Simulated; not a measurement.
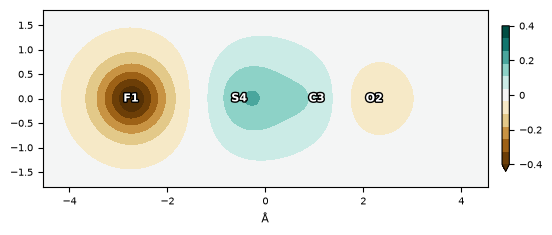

F···COS (SMILES [F-].O=C=S) (charge −1). The HOMO−1 on a plane 0.8 Å above a plane that holds the molecular axis (values in Å⁻³ᐟ²; the overall sign is arbitrary).

Geometry: PBE0-D4/def2-TZVPD.

The calculation used an electronic-structure code, RKS PBE0-D4/def2-TZVPPD.

Input file:

```
crystal:
  periodic: [false, false, false]
  atoms:
    - {symbol: F, position_ang: [0.918282, -0.164494, -2.572540]}
    - {symbol: O, position_ang: [-0.748629, 0.134762, 2.087146]}
    - {symbol: C, position_ang: [-0.351297, 0.062897, 0.984990]}
    - {symbol: S, position_ang: [0.181745, -0.033164, -0.499496]}
basis:
  gaussian: {orbitals: "def2-TZVPPD.json"}
total_charge: -1
hamiltonian: {xc: pbe0, dispersion: d4}
output: {orbitals: {seedname: orbitals}}
```

Launched as:

```sh
dft run in.yaml --threads 2 --pin off --events-out ev --progress --plain --max-ram 5222MiB
```

**Describe this orbital and give its energy.**

Its weight (Hirshfeld) is mainly on F1 (about 85 %) and S4 (about 10 %); largely a lone pair of F1. It is one of a degenerate set, so its orientation is arbitrary. Its energy is −2.15 eV.

The PBE0-D4/def2-TZVPPD run behind this (4 atoms in its input) took 2 s of wall time on 2 threads of Arm Neoverse V1. The host was shared with other jobs. The program was a development build.
